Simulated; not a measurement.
# Al₂Se₃ and Ga₂Se₃: how the bands change down the column

Al₂Se₃ and Ga₂Se₃ in single layers of one structure, both computed with PBE. They differ in one element alone, Al and Ga, which stand in one column of the periodic table. Each panel has its zero at its own valence-band top.

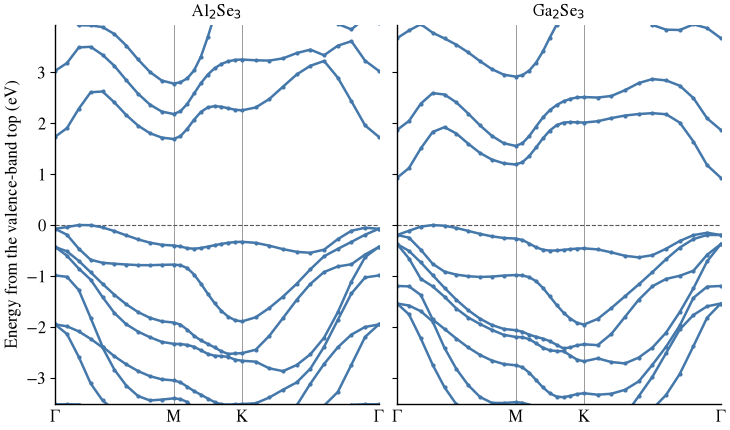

| compound | a (Å) | gap on the path (eV) | kind | valence top | conduction bottom |
| --- | --- | --- | --- | --- | --- |
| Al₂Se₃ | 3.79 | 1.69 | indirect | between Γ and M (about 20 % of the way from Γ) | M |
| Ga₂Se₃ | 3.84 | 0.93 | indirect | between Γ and M (about 30 % of the way from Γ) | Γ |

From Al₂Se₃ to Ga₂Se₃ the gap falls, from 1.69 to 0.93 eV. Both gaps are indirect on this path. Spin–orbit coupling is left out, which matters most for the heaviest of them.

Measured cost of the runs behind these results (SCF and bands, PBE, 5 atoms, k-mesh 6×6×1, cutoff 420 eV), all on 4 threads of Arm Neoverse V1, shared host:

| formula | wall time |
| --- | --- |
| Al2Se3 | 8.6 s |
| Ga2Se3 | 11 s |
